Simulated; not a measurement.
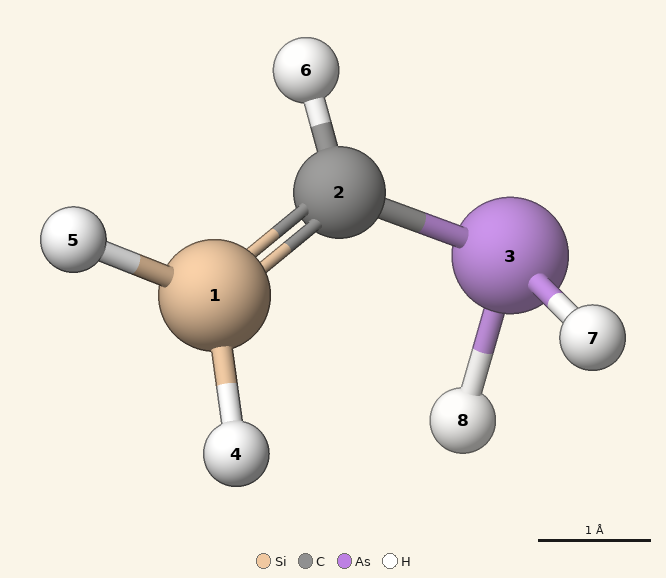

The picture comes from a calculation with the program.

Orthographic view with a scale bar. Geometry: atoms displaced at random (about 0.05 Å) from a stationary point of GFN2-xTB.

Reconstruct the coordinates (Å) as seen: x to the right, y up, z towards the viewer, origin at the mean of the atomic positions.

```xyz
8
CH5AsSi
Si  -1.15  -0.11   0.73
C   -0.02   0.82  -0.22
As   1.51   0.25  -1.09
H   -0.95  -1.53   1.05
H   -2.41   0.39   1.39
H   -0.32   1.91  -0.34
H    2.25  -0.49   0.05
H    1.09  -1.23  -1.57
```

The CCSD(T)/def2-TZVPP run behind this (8 atoms in its input) needed 4.1 min on 4 threads (processor not recorded). The program was a development build.
